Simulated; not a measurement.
BH2Cl (charge −1): geometry relaxation

System: BH2Cl, charge −1, multiplicity 2.
Method: wB97X-V/def2-SVP, UKS.

The geometry comes from this level: PBE0-D4/def2-TZVP. Figures and captions count atoms from 1; the log counts them from 0 in places.

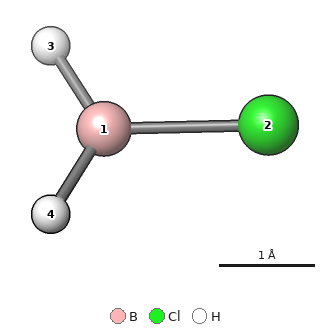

Fig. 1: The input geometry (ball-and-stick view, seen at a tilt; atoms are numbered from 1 in the order of the input). Bond lengths as drawn: B–Cl 1.73 Å and B–H 1.19 Å.

**Input file**
```yaml
crystal:
  periodic: [false, false, false]
  atoms:
    - symbol: B
      position_ang: [-0.116700, 0.021700, -0.075300]
    - symbol: Cl
      position_ang: [1.365000, -0.395300, 0.721200]
    - symbol: H
      position_ang: [-1.106200, -0.559500, 0.240400]
    - symbol: H
      position_ang: [-0.086600, 0.872800, -0.906600]
basis:
  gaussian:
    orbitals: def2-SVP
relax: {}
total_charge: -1
magnetization:
  spin_polarized: true
  initial_magnetization: 1
hamiltonian:
  xc: {name: wB97X-V}
```

Launched with:
```bash
dft run input.yaml --threads 1 --pin off --max-ram 3480MiB --events-out events.jsonl --progress --plain --runs-dir runs
```

**Output**
```
The last accepted step is kept in runs//last_step.txt (removed where the run ends without a failure and the disk answers)
Functional definition: wB97X-V
  name "wB97X-V"
  parameter omega = 0.3/bohr
  parameter cx = 0.167
  parameter cx1 = 0.603
  parameter cx2 = 1.194
  parameter css0 = 0.556
  parameter css1 = -0.257
  parameter cos0 = 1.219
  parameter cos1 = -1.850
  parameter b = 6.0
  parameter c = 0.01
  exchange = spin_sum(e_x_unif_sr(omega)*poly(b97_u_x, 1 - cx, cx1, cx2)) + cx*exact_x_sr(omega) + exact_x_lr(omega)
  correlation = spin_sum(e_c_pw_same_spin*poly(b97_u_same, css0, css1))
      + integral(e_c_pw_opposite_spin*poly(b97_u_opposite, cos0, cos1)) + vv10(b, c)
442 factors; integrals over basis functions are off by at most 2.6e-4 eV
139 factors; integrals over basis functions are off by at most 9.6e-7 eV
mean field evaluation 1: about -13223.4711 eV, gradient 1.4e1 eV
mean field evaluation 2: about -13224.3926 eV, gradient 7.2e0 eV
mean field evaluation 4: about -13224.6278 eV, gradient 3.3e-1 eV
mean field evaluation 8: about -13224.6469 eV, gradient 6.0e-3 eV
mean field -13224.64694298 eV, -485.9968111670 hartree, gradient 8.1e-5 eV, S^2 0.752974; 0 other end points of the search recorded, 0 dependent functions left out
the calculation of the forces begins
reference -13224.64694261 eV, -485.9968111533 hartree; 13, 12 occupied and 29, 30 virtual orbitals, 442 factors
relax step   1: F+E_penalty+E_count = -13224.64694298 eV  Δ(F+E_penalty+E_count) = +0.000e0 eV  max|allowed force component| = 2.688e0 eV/Å  Δτ_max = 0.0000 Å  (25 SCF iters, accepted)
these checks for a lower state are left out or cut short: starts, cluster_reference, orbital_swaps, neighbouring_geometries, increment
442 factors; integrals over basis functions are off by at most 3.0e-4 eV
139 factors; integrals over basis functions are off by at most 1.0e-6 eV
mean field evaluation 16: about -13224.7902 eV, gradient 2.2e-2 eV
mean field -13224.80719246 eV, -486.0027002265 hartree, gradient 1.0e-5 eV, S^2 0.753186; 0 other end points of the search recorded, 0 dependent functions left out
the calculation of the forces begins
reference -13224.80719205 eV, -486.0027002117 hartree; 13, 12 occupied and 29, 30 virtual orbitals, 442 factors
relax step   2: F+E_penalty+E_count = -13224.80719246 eV  Δ(F+E_penalty+E_count) = -1.602e-1 eV  max|allowed force component| = 1.424e0 eV/Å  Δτ_max = 0.0489 Å  (32 SCF iters, accepted)
these checks for a lower state are left out or cut short: starts, cluster_reference, orbital_swaps, neighbouring_geometries, increment
442 factors; integrals over basis functions are off by at most 3.1e-4 eV
139 factors; integrals over basis functions are off by at most 1.0e-6 eV
mean field -13224.88115885 eV, -486.0054184412 hartree, gradient 1.0e-5 eV, S^2 0.753354; 0 other end points of the search recorded, 0 dependent functions left out
the calculation of the forces begins
reference -13224.88115842 eV, -486.0054184256 hartree; 13, 12 occupied and 29, 30 virtual orbitals, 442 factors
relax step   3: F+E_penalty+E_count = -13224.88115885 eV  Δ(F+E_penalty+E_count) = -7.397e-2 eV  max|allowed force component| = 4.294e-1 eV/Å  Δτ_max = 0.0474 Å  (33 SCF iters, accepted)
these checks for a lower state are left out or cut short: starts, cluster_reference, orbital_swaps, neighbouring_geometries, increment
442 factors; integrals over basis functions are off by at most 3.0e-4 eV
139 factors; integrals over basis functions are off by at most 1.0e-6 eV
mean field evaluation 32: about -13224.8867 eV, gradient 3.5e-5 eV
mean field -13224.88673134 eV, -486.0056232266 hartree, gradient 9.8e-6 eV, S^2 0.753355; 0 other end points of the search recorded, 0 dependent functions left out
the calculation of the forces begins
reference -13224.88673091 eV, -486.0056232109 hartree; 13, 12 occupied and 29, 30 virtual orbitals, 442 factors
relax step   4: F+E_penalty+E_count = -13224.88673134 eV  Δ(F+E_penalty+E_count) = -5.572e-3 eV  max|allowed force component| = 8.357e-2 eV/Å  Δτ_max = 0.0229 Å  (32 SCF iters, accepted)
these checks for a lower state are left out or cut short: starts, cluster_reference, orbital_swaps, neighbouring_geometries, increment
442 factors; integrals over basis functions are off by at most 3.0e-4 eV
139 factors; integrals over basis functions are off by at most 1.0e-6 eV
mean field -13224.88844557 eV, -486.0056862234 hartree, gradient 1.0e-5 eV, S^2 0.753327; 0 other end points of the search recorded, 0 dependent functions left out
the calculation of the forces begins
reference -13224.88844514 eV, -486.0056862077 hartree; 13, 12 occupied and 29, 30 virtual orbitals, 442 factors
relax step   5: F+E_penalty+E_count = -13224.88844557 eV  Δ(F+E_penalty+E_count) = -1.714e-3 eV  max|allowed force component| = 9.516e-2 eV/Å  Δτ_max = 0.0209 Å  (33 SCF iters, accepted)
these checks for a lower state are left out or cut short: starts, cluster_reference, orbital_swaps, neighbouring_geometries, increment
442 factors; integrals over basis functions are off by at most 3.0e-4 eV
139 factors; integrals over basis functions are off by at most 9.3e-7 eV
mean field -13224.94118315 eV, -486.0076242936 hartree, gradient 1.6e-5 eV, S^2 0.752539; 0 other end points of the search recorded, 0 dependent functions left out
the calculation of the forces begins
reference -13224.94118270 eV, -486.0076242771 hartree; 13, 12 occupied and 29, 30 virtual orbitals, 442 factors
relax step   6: F+E_penalty+E_count = -13224.94118315 eV  Δ(F+E_penalty+E_count) = -5.274e-2 eV  max|allowed force component| = 2.286e-1 eV/Å  Δτ_max = 0.1377 Å  (31 SCF iters, accepted)
these checks for a lower state are left out or cut short: starts, cluster_reference, orbital_swaps, neighbouring_geometries, increment
442 factors; integrals over basis functions are off by at most 3.5e-4 eV
139 factors; integrals over basis functions are off by at most 1.0e-6 eV
mean field -13224.95307318 eV, -486.0080612443 hartree, gradient 1.3e-5 eV, S^2 0.751749; 0 other end points of the search recorded, 0 dependent functions left out
the calculation of the forces begins
reference -13224.95307270 eV, -486.0080612265 hartree; 13, 12 occupied and 29, 30 virtual orbitals, 442 factors
relax step   7: F+E_penalty+E_count = -13224.95307318 eV  Δ(F+E_penalty+E_count) = -1.189e-2 eV  max|allowed force component| = 2.908e-1 eV/Å  Δτ_max = 0.1303 Å  (30 SCF iters, accepted)
these checks for a lower state are left out or cut short: starts, cluster_reference, orbital_swaps, neighbouring_geometries, increment
442 factors; integrals over basis functions are off by at most 3.1e-4 eV
139 factors; integrals over basis functions are off by at most 9.8e-7 eV
mean field -13224.96389531 eV, -486.0084589503 hartree, gradient 1.2e-5 eV, S^2 0.752024; 0 other end points of the search recorded, 0 dependent functions left out
the calculation of the forces begins
reference -13224.96389484 eV, -486.0084589329 hartree; 13, 12 occupied and 29, 30 virtual orbitals, 442 factors
relax step   8: F+E_penalty+E_count = -13224.96389531 eV  Δ(F+E_penalty+E_count) = -1.082e-2 eV  max|allowed force component| = 8.166e-2 eV/Å  Δτ_max = 0.0563 Å  (30 SCF iters, accepted)
these checks for a lower state are left out or cut short: starts, cluster_reference, orbital_swaps, neighbouring_geometries, increment
442 factors; integrals over basis functions are off by at most 3.1e-4 eV
139 factors; integrals over basis functions are off by at most 9.8e-7 eV
mean field evaluation 64: about -13224.9508 eV, gradient 2.9e-1 eV
mean field -13224.96454150 eV, -486.0084826970 hartree, gradient 1.3e-5 eV, S^2 0.751970; 0 other end points of the search recorded, 0 dependent functions left out
the calculation of the forces begins
reference -13224.96454102 eV, -486.0084826797 hartree; 13, 12 occupied and 29, 30 virtual orbitals, 442 factors
relax step   9: F+E_penalty+E_count = -13224.96454150 eV  Δ(F+E_penalty+E_count) = -6.462e-4 eV  max|allowed force component| = 1.359e-2 eV/Å  Δτ_max = 0.0089 Å  (27 SCF iters, accepted)
these checks for a lower state are left out or cut short: starts, cluster_reference, orbital_swaps, neighbouring_geometries, increment
442 factors; integrals over basis functions are off by at most 3.1e-4 eV
139 factors; integrals over basis functions are off by at most 9.8e-7 eV
mean field -13224.96456541 eV, -486.0084835757 hartree, gradient 5.4e-5 eV, S^2 0.751975; 0 other end points of the search recorded, 0 dependent functions left out
the calculation of the forces begins
reference -13224.96456493 eV, -486.0084835584 hartree; 13, 12 occupied and 29, 30 virtual orbitals, 442 factors
relax step  10: F+E_penalty+E_count = -13224.96456541 eV  Δ(F+E_penalty+E_count) = -2.391e-5 eV  max|allowed force component| = 3.624e-3 eV/Å  Δτ_max = 0.0012 Å  (23 SCF iters, accepted)
```

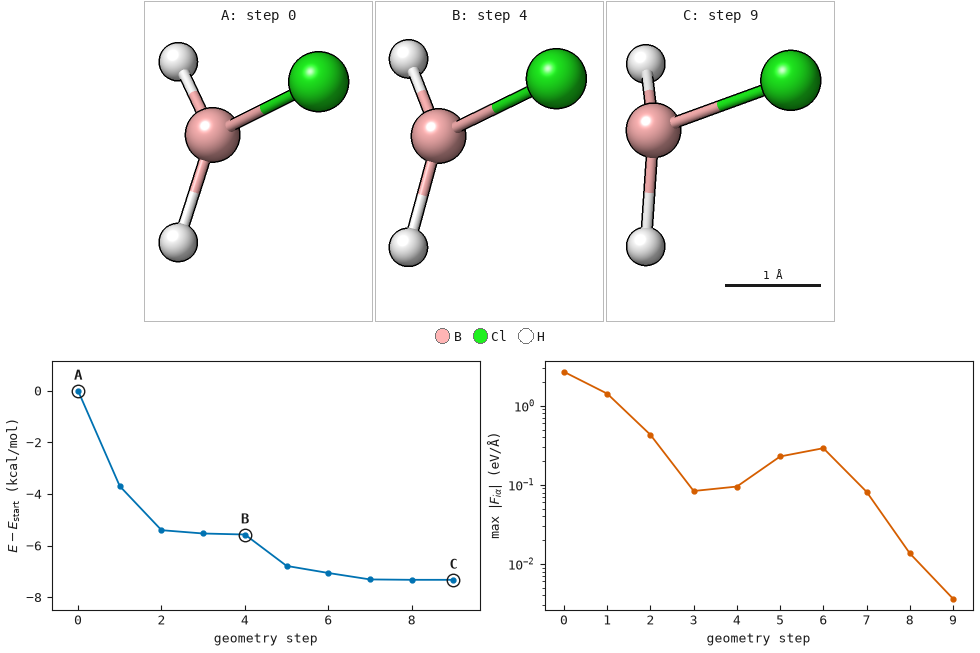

Fig. 2: Frames of the relaxation (ball-and-stick view, seen at a tilt) above the curves, on which the letters mark them (the first geometry is step 0 here and step 1 in the log).

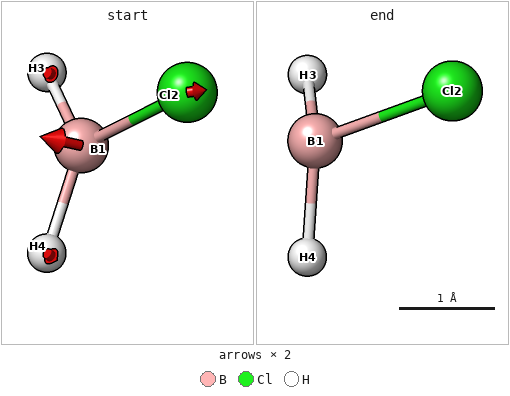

Fig. 3: Before (left) and after (right) the relaxation, at one scale (ball-and-stick view, seen at a tilt). The red arrows give the displacements, magnified 2 times. The largest move after the best rigid fit is that of B1, 0.25 Å. By element the largest moves are B 0.25 Å, Cl 0.11 Å, H 0.10 Å. Distances before and after: B1–Cl2 1.733 → 1.907 Å, B1–H3 1.190 → 1.231 Å. Among the angles that change: Cl2–B1–H3 118.1° → 112.3°, H3–B1–H4 123.7° → 119.0°. Over 9 geometry steps the energy falls by 7.32 kcal/mol. The largest force component goes from 2.7 to 0.0036 eV/Å. (Atoms are counted from 1 in the order of the input.)

```
442 factors; integrals over basis functions are off by at most 3.1e-4 eV
139 factors; integrals over basis functions are off by at most 9.8e-7 eV
mean field -13224.96456541 eV, -486.0084835757 hartree, gradient 5.4e-5 eV, S^2 0.751975; 1 other end points of the search recorded, 0 dependent functions left out
the calculation of the forces begins
reference -13224.96456493 eV, -486.0084835584 hartree; 13, 12 occupied and 29, 30 virtual orbitals, 442 factors
Total energy: -13224.96456493 eV, -486.0084835584 hartree
Atom 0 at    -0.119854    -0.133032    -0.271247 Å, force    -0.003624     0.000613    -0.002488 eV/Å
Atom 1 at     1.436646    -0.381400     0.802224 Å, force     0.000169     0.000433     0.000696 eV/Å
Atom 2 at    -1.145510    -0.496196     0.303556 Å, force     0.000245    -0.002601     0.002564 eV/Å
Atom 3 at    -0.115782     0.950328    -0.854834 Å, force     0.003210     0.001555    -0.000771 eV/Å
Dipole moment:     0.597443    -0.027153     0.497179 e Å
```

**Trajectory as extended XYZ (Å, eV, eV/Å), 10 frames, from step=1 to step=10**
```
4
Properties=species:S:1:pos:R:3:forces:R:3 step=1 energy=-13224.64694
B    -0.1167    0.0217   -0.0753   -1.9910   0.5584  -1.0684
Cl    1.3650   -0.3953    0.7212    2.6878  -0.7563   1.4447
H    -1.1062   -0.5595    0.2404   -0.7067  -0.4050   0.2156
H    -0.0866    0.8728   -0.9066    0.0099   0.6029  -0.5919
4
Properties=species:S:1:pos:R:3:forces:R:3 step=2 energy=-13224.80719
B    -0.1234    0.0236   -0.0789   -1.3423   0.3771  -0.7209
Cl    1.4068   -0.4071    0.7437    1.4239  -0.4007   0.7654
H    -1.1341   -0.5691    0.2426   -0.1431  -0.1321   0.0931
H    -0.0938    0.8923   -0.9277    0.0615   0.1557  -0.1375
4
Properties=species:S:1:pos:R:3:forces:R:3 step=3 energy=-13224.88116
B    -0.1451    0.0296   -0.0906   -0.4294   0.1208  -0.2311
Cl    1.4473   -0.4184    0.7654    0.2968  -0.0835   0.1596
H    -1.1523   -0.5788    0.2475    0.0846   0.0070   0.0152
H    -0.0944    0.9073   -0.9426    0.0480  -0.0443   0.0563
4
Properties=species:S:1:pos:R:3:forces:R:3 step=4 energy=-13224.88673
B    -0.1641    0.0334   -0.1028    0.0836  -0.0308   0.0361
Cl    1.4519   -0.4194    0.7684    0.0222  -0.0047   0.0137
H    -1.1487   -0.5853    0.2562   -0.0655   0.0000  -0.0107
H    -0.0836    0.9110   -0.9421   -0.0402   0.0355  -0.0391
4
Properties=species:S:1:pos:R:3:forces:R:3 step=5 energy=-13224.88845
B    -0.1593    0.0187   -0.1169    0.0952  -0.0915  -0.0295
Cl    1.4520   -0.4165    0.7720    0.0133   0.0096   0.0238
H    -1.1502   -0.5781    0.2603   -0.0748   0.0121   0.0260
H    -0.0870    0.9156   -0.9358   -0.0337   0.0698  -0.0203
4
Properties=species:S:1:pos:R:3:forces:R:3 step=6 energy=-13224.94118
B    -0.1377   -0.0753   -0.2151    0.1047  -0.2286  -0.1922
Cl    1.4440   -0.3951    0.7917   -0.0351   0.0499   0.0310
H    -1.1536   -0.5369    0.2957    0.0104   0.1529   0.0297
H    -0.0972    0.9471   -0.8927   -0.0800   0.0258   0.1315
4
Properties=species:S:1:pos:R:3:forces:R:3 step=7 energy=-13224.95307
B    -0.1178   -0.1642   -0.3083    0.0265   0.2140   0.2908
Cl    1.4302   -0.3725    0.8076   -0.0145  -0.0539  -0.0803
H    -1.1371   -0.4763    0.3124   -0.0208  -0.1009  -0.0886
H    -0.1198    0.9527   -0.8319    0.0089  -0.0592  -0.1220
4
Properties=species:S:1:pos:R:3:forces:R:3 step=8 energy=-13224.96390
B    -0.1179   -0.1290   -0.2644   -0.0817   0.0143  -0.0548
Cl    1.4399   -0.3834    0.8026   -0.0112   0.0137   0.0072
H    -1.1498   -0.4995    0.3018    0.0753   0.0265  -0.0086
H    -0.1168    0.9516   -0.8603    0.0176  -0.0545   0.0562
4
Properties=species:S:1:pos:R:3:forces:R:3 step=9 energy=-13224.96454
B    -0.1197   -0.1335   -0.2718    0.0071  -0.0033   0.0021
Cl    1.4369   -0.3814    0.8025   -0.0046   0.0009  -0.0029
H    -1.1451   -0.4952    0.3030   -0.0101  -0.0112   0.0103
H    -0.1165    0.9498   -0.8541    0.0075   0.0136  -0.0095
4
Properties=species:S:1:pos:R:3:forces:R:3 step=10 energy=-13224.96457
B    -0.1199   -0.1330   -0.2712   -0.0036   0.0006  -0.0025
Cl    1.4366   -0.3814    0.8022    0.0002   0.0004   0.0007
H    -1.1455   -0.4962    0.3036    0.0002  -0.0026   0.0026
H    -0.1158    0.9503   -0.8548    0.0032   0.0016  -0.0008
```

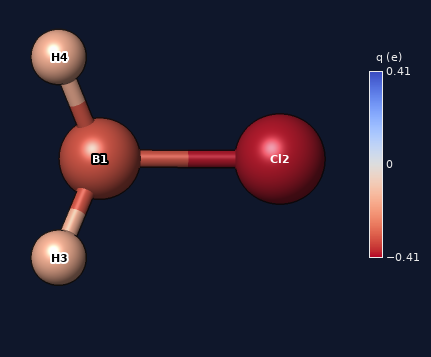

Fig. 4: Mulliken charges, as the colour of each atom (ball-and-stick view, seen at a tilt; atoms are numbered from 1 in the order of the input). By element: B −0.32, Cl −0.39 and H −0.15 e.

**Key numbers**

```json
{"quantity": "outcome", "value": "converged"}
{"quantity": "total energy", "value": "−486.008484 hartree"}
{"quantity": "basis functions", "value": "42"}
{"quantity": "largest force", "value": "0.004 eV/Å"}
{"quantity": "⟨S²⟩", "value": "0.752"}
{"quantity": "SCF solution under orbital rotations", "value": "stable"}
{"quantity": "hardware", "value": "1 thread of Arm Neoverse V1, 24 GiB of memory available, shared host"}
{"quantity": "wall time", "value": "44 s"}
{"quantity": "peak memory", "value": "0.15 GiB"}
```
